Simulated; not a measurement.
# SnGeO2: one candidate of a structure search

The task: take a trial cell of SnGeO2 to zero force and stress.

Computed with an electronic-structure code (DFT PBE, scalar-relativistic, plane waves, PAW, unless a step's input says otherwise).

**1. The structure to begin with**

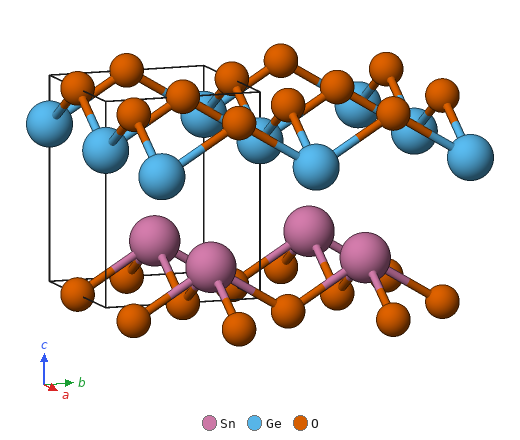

The starting structure, seen slightly off an axis (tin pink, germanium blue, oxygen orange). 2×2×1 cells are drawn. Atoms on the faces are drawn again on the opposite ones.

As a file:

```xyz
4
Lattice="3.7177 0.0000 0.0000 0.0000 3.7177 0.0000 0.0000 0.0000 4.7377" Properties=species:S:1:pos:R:3 pbc="T T T"
Sn    1.8589    1.8589    1.1224
Ge    0.0000    0.0000    3.6154
O     0.0000    1.8589    0.0000
O     1.8589    0.0000    0.0000
```

The start is an ordering of an alloy on its end members' structure types: elements ordered on the sites of the SnO type, Ge/Sn on Sn (P4mm, No. 99).

**2. The guess as it stands, on a coarse mesh**

Contents of input.yaml:

```yaml
crystal:
  lattice:
    - [3.71771183, 0.0, 0.0]
    - [0.0, 3.71771183, 0.0]
    - [0.0, 0.0, 4.73771887]
  atoms:
    - { symbol: Sn, position: [0.5, 0.5, 0.2369] }
    - { symbol: Ge, position: [0.0, 0.0, 0.7631] }
    - { symbol: O, position: [0.0, 0.5, 0.0] }
    - { symbol: O, position: [0.5, 0.0, 0.0] }
basis:
  ecutwfc: 420
kpoints:
  mp_grid: { grid: [6, 6, 4] }
hamiltonian:
  xc: pbe
scf:
  occupations: { method: gaussian, width: 0.1 }
  lower_state_search: "off"
output:
  forces: true
  stress: true
  eigenvalues: true
```

Launch:

```sh
$ dft run input.yaml --threads 1 --pin off --max-ram 2560MiB --backend cpu --events-out ev --progress --plain --runs-dir out
```

Output, cut to the lines that bear on the results:

```text
[...]
SCF converged after 7 iterations
Free energy (F): -11453.584558 eV
[...]
E sigma→0 (E₀):  -11453.584558 eV
Entropy (-TS):   -0.000000 eV (-0.000 meV/atom)
Fermi energy:    9.086672 eV
[...]
--- Forces (eV/Å), atoms counted from 1 ---
  atom   1  Sn    -0.00000000     0.00000000     0.68483592
  atom   2  Ge     0.00000000     0.00000000     1.01434024
  atom   3  O     -0.00000000     0.00000000    -0.84958826
  atom   4  O      0.00000000     0.00000000    -0.84958826
[...]
--- Stress (GPa, compression-positive) ---
        2.171892       0.000000       0.000000
        0.000000       2.171892       0.000000
        0.000000       0.000000      -0.067508
  P = ⅓ Tr σ = 1.4254 GPa (14.254 kbar)
--- Band table (eV; the first three rows and the last of 30) ---
  k-point 0: bands = ["-16.0266", "-15.9799", "-15.9534", "-15.9534", "-15.9371", "-12.5980", "-12.2007", "-12.2007", "-12.1921", "-12.1853", "-11.1962", "-8.3991", "0.9197", "2.4035", "2.7634", "2.7634", "5.7411", "6.1381", "6.1381", "8.7389", "11.2614", "13.5064", "13.6065", "13.6065"]
[...]
```

It took 2.1 s on 1 thread of Intel Xeon 6975P-C (Granite Rapids), shared host; peak memory 0.41 GiB.

The probe gives pressure 1.4 GPa, largest force 1.01 eV/Å, gap on this mesh 0.65 eV. A cheap, loose relaxation comes first.

[end of part 1 of 3]
